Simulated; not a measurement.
```
Zn O
1.0
     3.27185    0.00000    0.00000
    -1.63593    2.83351    0.00000
     0.00000    0.00000   17.00000
Zn O
1 2
Direct
  0.33333 0.66667 0.23529
  0.66667 0.33333 0.23529
  0.22222 0.77778 0.40765
```

A point of a scan over the structure, not its minimum; not relaxed (largest force 0.5 eV/Å); PAW files of the earlier set (soft_1); spin-polarised.

Method: DFT PBE+D3(BJ), scalar-relativistic, plane waves, PAW.

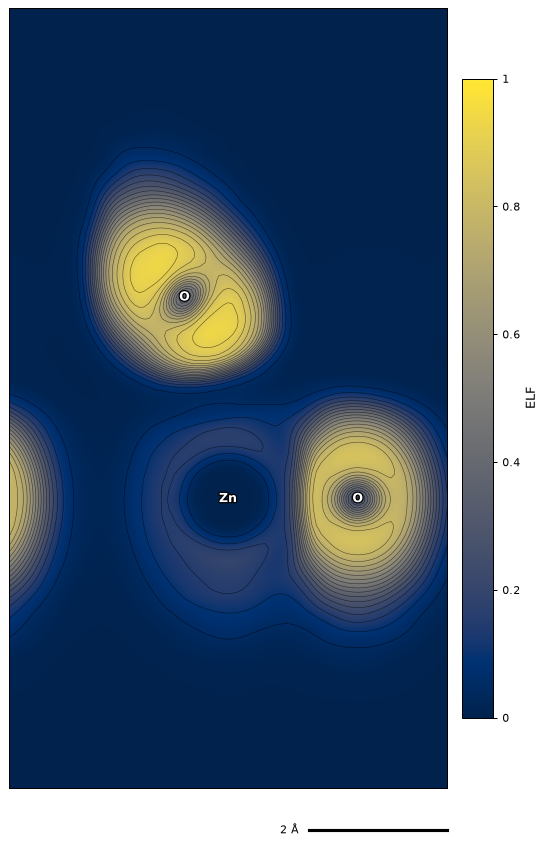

ZnO$_{2}$ (slab). ELF on the (110) plane of the calculation cell, a cut from vacuum to vacuum.

Describe what can be read from this map.

- The plane passes through Zn and O nuclei.
- Zn–O (1.89 Å): the ELF peaks at about 0.80 in the valence shell of O, 0.6 Å from its nucleus, and is about 0.25 at the midpoint (no localised pair shows between them).
- The ELF also peaks beside O, away from the bonds: non-bonding electrons, paired or unpaired.

Does the calculation give a band gap?

It is gapless in this calculation (a metal or semimetal).

Which magnetic arrangement did the calculation end in?

A single local moment; site moments O: +1.9 μB in one cell of 3 atoms.

A run of the PBE+D3(BJ) single point behind this (3 atoms in its input) took 29 s of wall time on one thread of Arm Neoverse V2, with a peak memory of 0.42 GiB. Command: `dft run input.yaml --threads 1 --pin off --max-ram 3072MiB --backend cpu --events-out ev --progress --plain --runs-dir out`. The host was shared with other jobs. The program was a development build.
